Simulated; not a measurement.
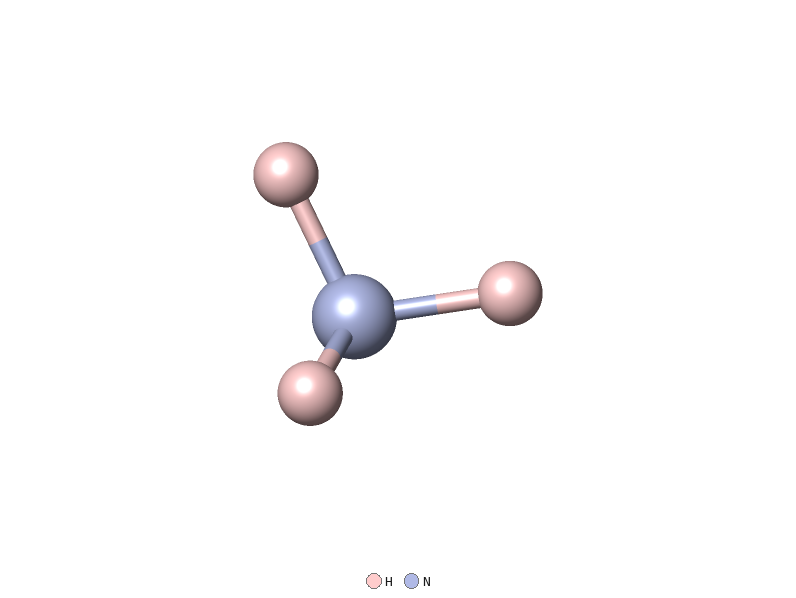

Harmonic vibrations computed with RKS PBE0-D4/def2-TZVP at a stationary point of the same level.

Is this a minimum or a saddle point?

A minimum: no imaginary frequency, and the lowest mode lies at 1030 cm⁻¹.

How many vibrational modes are there, and where do they lie?

6 modes: 1030, 1669, 1669, 3503, 3632, 3632 cm⁻¹.

Timing: the PBE0-D4/def2-TZVP vibrational analysis behind this (4 atoms in its input) needed 1.5 s on 4 threads of Arm Neoverse V1. The host was shared with other jobs. The program was a development build.
